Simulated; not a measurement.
**O started in the widest void in orthorhombic Pca2_1 HfO2, 97 atoms, charge −1**

Aim: let the atoms about the defect relax, then read the frontier levels and the spin by PBEsol, HSE06 and r²SCAN.

Method: density functional theory, PAW datasets, plane waves.

### Step 1. The starting cell

97 atoms (32 Hf, 65 O); a = 10.457 Å, b = 10.035 Å, c = 10.083 Å, α = 90.00°, β = 90.00°, γ = 90.00°. All atoms were shaken off their sites by about 0.02 Å along each axis. Defect site 1: (0.503, 0.176, 0.383). Starting moments add up to 1 μB.

Plan of the steps: (2) PBEsol relaxation at the single k point (¼, ¼, ¼), on 1 × NVIDIA GB200 with 8 threads of Arm Neoverse-V2; (3) HSE06 single point at the single k point (¼, ¼, ¼), on 1 × NVIDIA GB200 with 8 threads of Arm Neoverse-V2; (4) r²SCAN single point at the single k point (¼, ¼, ¼), on 1 × NVIDIA GB200 with 8 threads of Arm Neoverse-V2.

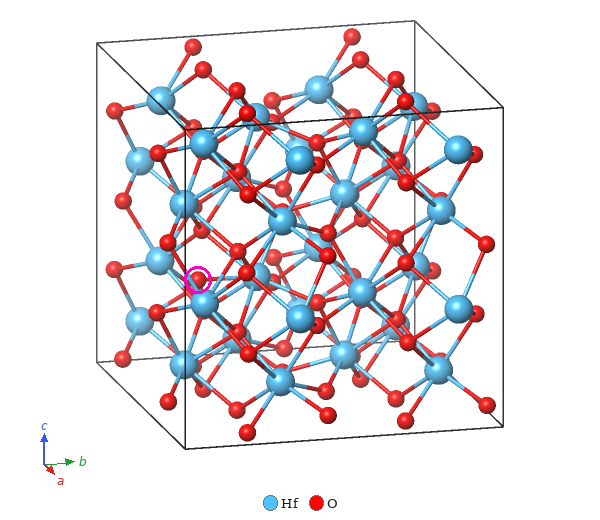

Start, viewed slightly off an axis; hafnium blue, oxygen red. Rings mark the defect. Atoms on faces are repeated.

### Step 2. Relaxation of the positions (PBEsol)

The input, in.yaml:

```yaml
crystal:
  lattice:
    - [10.456577, 0.000000, 0.000000]
    - [0.000000, 10.034553, 0.000000]
    - [0.000000, 0.000000, 10.083143]
  atoms:
    - { symbol: Hf, position: [0.018220, 0.130929, 0.124604] }
    - { symbol: Hf, position: [0.011811, 0.133252, 0.623909] }
    - { symbol: Hf, position: [0.015404, 0.635849, 0.121441] }
    - { symbol: Hf, position: [0.016688, 0.632363, 0.626093] }
    - { symbol: Hf, position: [0.517020, 0.130822, 0.123638] }
    - { symbol: Hf, position: [0.515556, 0.131169, 0.626273], spin: 0.111 }
    - { symbol: Hf, position: [0.515945, 0.633972, 0.119413] }
    - { symbol: Hf, position: [0.518351, 0.634651, 0.624898] }
    - { symbol: Hf, position: [0.485276, 0.367165, 0.374583], spin: 0.111 }
    - { symbol: Hf, position: [0.486212, 0.364841, 0.874321] }
    - { symbol: Hf, position: [0.484164, 0.867588, 0.372713] }
    - { symbol: Hf, position: [0.480576, 0.863049, 0.872092] }
    - { symbol: Hf, position: [0.980898, 0.367472, 0.377333] }
    - { symbol: Hf, position: [0.983624, 0.365324, 0.874684] }
    - { symbol: Hf, position: [0.983160, 0.864581, 0.373244] }
    - { symbol: Hf, position: [0.982146, 0.863241, 0.872390] }
    - { symbol: Hf, position: [0.266168, 0.366918, 0.121676] }
    - { symbol: Hf, position: [0.265866, 0.366081, 0.625575] }
    - { symbol: Hf, position: [0.267588, 0.865659, 0.127025] }
    - { symbol: Hf, position: [0.269324, 0.866003, 0.628224] }
    - { symbol: Hf, position: [0.767731, 0.364249, 0.122385] }
    - { symbol: Hf, position: [0.767779, 0.369943, 0.625144] }
    - { symbol: Hf, position: [0.767373, 0.861332, 0.123662] }
    - { symbol: Hf, position: [0.764597, 0.870187, 0.622793] }
    - { symbol: Hf, position: [0.235317, 0.133615, 0.372723] }
    - { symbol: Hf, position: [0.234594, 0.137349, 0.873705] }
    - { symbol: Hf, position: [0.231494, 0.632525, 0.378101] }
    - { symbol: Hf, position: [0.232467, 0.634549, 0.872708] }
    - { symbol: Hf, position: [0.732739, 0.135616, 0.374297], spin: 0.111 }
    - { symbol: Hf, position: [0.737668, 0.131742, 0.876165] }
    - { symbol: Hf, position: [0.730088, 0.631819, 0.373796] }
    - { symbol: Hf, position: [0.735762, 0.634131, 0.878465] }
    - { symbol: O, position: [0.183356, 0.031549, 0.057982] }
    - { symbol: O, position: [0.184972, 0.031975, 0.553513] }
    - { symbol: O, position: [0.183801, 0.538544, 0.055634] }
    - { symbol: O, position: [0.184461, 0.535261, 0.555774] }
    - { symbol: O, position: [0.686399, 0.034191, 0.060491] }
    - { symbol: O, position: [0.680509, 0.034689, 0.556855] }
    - { symbol: O, position: [0.684589, 0.530644, 0.058322] }
    - { symbol: O, position: [0.683830, 0.537097, 0.552625] }
    - { symbol: O, position: [0.315404, 0.465107, 0.304088] }
    - { symbol: O, position: [0.317313, 0.462589, 0.805594] }
    - { symbol: O, position: [0.319231, 0.967256, 0.305785] }
    - { symbol: O, position: [0.316447, 0.966732, 0.805226] }
    - { symbol: O, position: [0.813505, 0.465938, 0.304216] }
    - { symbol: O, position: [0.816680, 0.463982, 0.807881] }
    - { symbol: O, position: [0.813116, 0.965709, 0.305342] }
    - { symbol: O, position: [0.813925, 0.961116, 0.805106] }
    - { symbol: O, position: [0.432365, 0.463861, 0.054532] }
    - { symbol: O, position: [0.435058, 0.462756, 0.557252] }
    - { symbol: O, position: [0.430413, 0.962175, 0.054184] }
    - { symbol: O, position: [0.431261, 0.963425, 0.556404] }
    - { symbol: O, position: [0.938240, 0.466237, 0.056207] }
    - { symbol: O, position: [0.935025, 0.466167, 0.555015] }
    - { symbol: O, position: [0.935973, 0.966769, 0.052075] }
    - { symbol: O, position: [0.936038, 0.964663, 0.556679] }
    - { symbol: O, position: [0.065790, 0.037450, 0.306211] }
    - { symbol: O, position: [0.068365, 0.038404, 0.803254] }
    - { symbol: O, position: [0.064717, 0.538098, 0.308784] }
    - { symbol: O, position: [0.067173, 0.533269, 0.800638] }
    - { symbol: O, position: [0.562239, 0.033154, 0.306121], spin: 0.111 }
    - { symbol: O, position: [0.564507, 0.035980, 0.805708] }
    - { symbol: O, position: [0.565354, 0.536108, 0.303408] }
    - { symbol: O, position: [0.567585, 0.534890, 0.804774] }
    - { symbol: O, position: [0.383141, 0.228020, 0.249147], spin: 0.111 }
    - { symbol: O, position: [0.382304, 0.227501, 0.748786] }
    - { symbol: O, position: [0.383833, 0.725389, 0.250044] }
    - { symbol: O, position: [0.381709, 0.729088, 0.747410] }
    - { symbol: O, position: [0.887200, 0.229677, 0.251259] }
    - { symbol: O, position: [0.882158, 0.229907, 0.748884] }
    - { symbol: O, position: [0.880225, 0.733292, 0.250108] }
    - { symbol: O, position: [0.880598, 0.727884, 0.751254] }
    - { symbol: O, position: [0.133360, 0.270550, 0.251133] }
    - { symbol: O, position: [0.134071, 0.267524, 0.752302] }
    - { symbol: O, position: [0.133221, 0.768188, 0.251472] }
    - { symbol: O, position: [0.133504, 0.769743, 0.751174] }
    - { symbol: O, position: [0.635883, 0.267532, 0.248618], spin: 0.111 }
    - { symbol: O, position: [0.634878, 0.269872, 0.750374] }
    - { symbol: O, position: [0.629470, 0.769326, 0.251568] }
    - { symbol: O, position: [0.637438, 0.770377, 0.750627] }
    - { symbol: O, position: [0.120016, 0.272089, 0.500688] }
    - { symbol: O, position: [0.116312, 0.271146, 0.999994] }
    - { symbol: O, position: [0.116237, 0.767103, 0.502623] }
    - { symbol: O, position: [0.114966, 0.771182, 0.996733] }
    - { symbol: O, position: [0.615901, 0.272443, 0.495787], spin: 0.111 }
    - { symbol: O, position: [0.618877, 0.268709, 0.999942] }
    - { symbol: O, position: [0.617042, 0.767431, 0.503422] }
    - { symbol: O, position: [0.612904, 0.770273, 0.998698] }
    - { symbol: O, position: [0.366428, 0.228957, 0.497167], spin: 0.111 }
    - { symbol: O, position: [0.365016, 0.233770, 0.999208] }
    - { symbol: O, position: [0.368381, 0.733326, 0.498969] }
    - { symbol: O, position: [0.369601, 0.727127, 0.997150] }
    - { symbol: O, position: [0.865583, 0.230935, 0.499114] }
    - { symbol: O, position: [0.867253, 0.232253, 0.998922] }
    - { symbol: O, position: [0.871391, 0.729959, 0.497196] }
    - { symbol: O, position: [0.865798, 0.729976, 0.000978] }
    - { symbol: O, position: [0.499344, 0.179173, 0.381422], spin: 0.111 }
  symmetry: { detect: false }
kpoints:
  mp_grid: { grid: [1, 1, 1], shift: [0.25, 0.25, 0.25] }
hamiltonian:
  xc: pbesol
total_charge: -1
magnetization:
  spin_polarized: true
scf:
  occupations: { method: fermi_dirac, width: 0.01 }
relax:
  f_tol: 0.03
  max_steps: 80
  escape_saddle: false
  adjacent_minimum: "off"
output:
  forces: true
  eigenvalues: true
  populations: true
  charged_corrections: { epsilon: 28 }
```

The run is started by

```console
$ dft run in.yaml --threads 8 --pin off --max-ram 118750MiB --runs-dir r --events-out ev --progress --plain --backend cuda --devices 0, --max-vram 170GiB
```

From the report of the run (the log itself wasn't saved):

```tsv
item	value
plane waves	20751
k points	1
bands	735
electrons	1223
SCF iterations of the last step	7
free energy (eV)	-535747.3570
E at zero smearing (eV)	-535747.3570
Fermi energy (eV)	15.841
magnetisation (μB)	1.000
largest force (eV/Å)	0.021 on atom 5
monopole term (eV)	0.072
```

It took 21 s on 1 × NVIDIA GB200 with 8 threads of Arm Neoverse-V2, shared host; peak host memory 2.2 GiB.

Recorded steps of the relaxation:

```tsv
accepted step	energy change (eV)	largest force component (eV/Å)	SCF cycles
1	0.000	6.459	13
2	-4.747	4.130	7
3	-6.154	2.598	7
4	-6.801	0.849	6
5	-6.947	0.356	6
6	-7.059	0.449	7
7	-7.090	0.776	6
8	-7.176	0.610	7
9	-7.211	0.404	6
10	-7.233	0.135	6
11	-7.237	0.181	7
12	-7.240	0.122	7
13	-7.242	0.045	6
14	-7.243	0.020	7
```

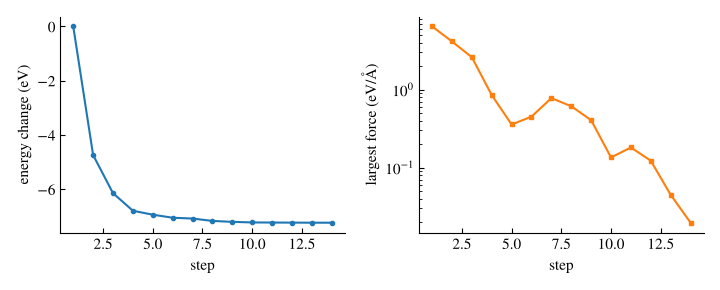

Energy and largest force component along the relaxation.

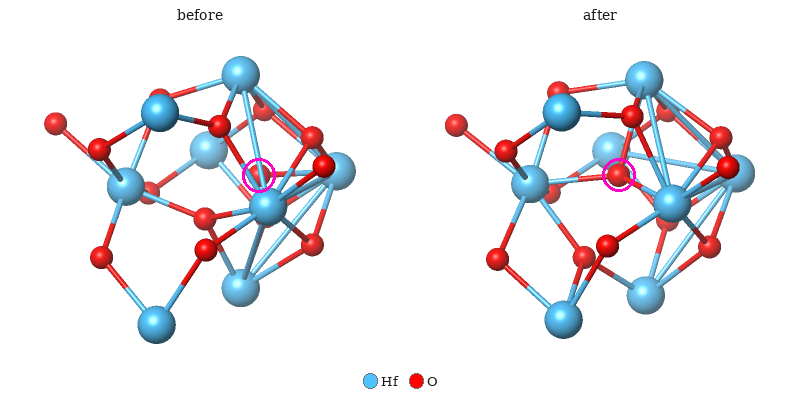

Close-up of the defect before (left) and after (right) the relaxation. The placed atom is ringed.

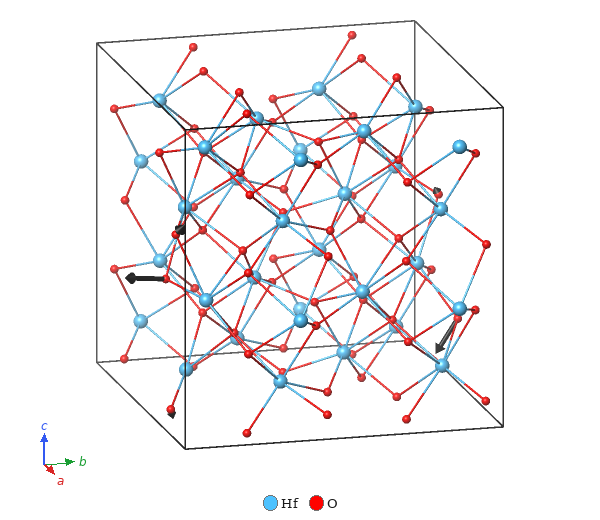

The relaxed cell; black arrows show the larger shifts of the atoms, drawn 1.3 times longer.

Neighbours of the placed atom O97, before and after:

```tsv
atom	before (Å)	after (Å)	own shift (Å)
O61	1.776	2.051	1.008
Hf11	3.132	2.059	0.102
Hf29	2.480	2.068	0.125
Hf6	2.521	2.266	0.094
O38	2.970	2.386	0.430
O52	2.882	2.392	0.237
O85	1.921	2.532	0.167
O77	2.149	2.665	0.118
```

Spacing of the frontier levels at the single k point (¼, ¼, ¼): 0.95 eV (15.368 to 16.314 eV).

Largest Löwdin moments: O61 +0.48, O97 +0.34, O51 +0.07, O38 +0.04, O37 +0.03, Hf6 +0.02.

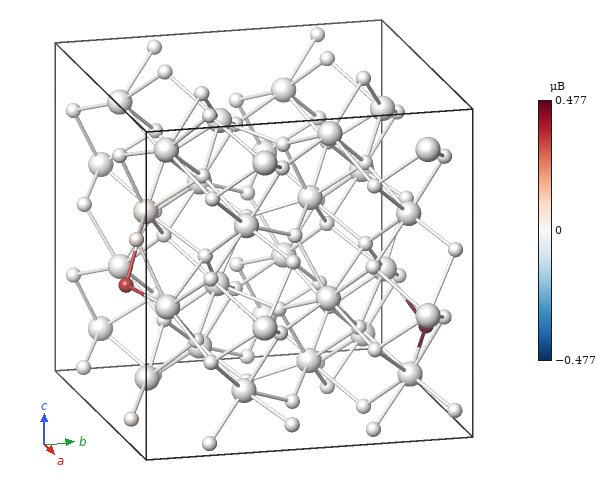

The cell with each atom coloured by its Löwdin moment.

(Continued in part 2 of 2.)
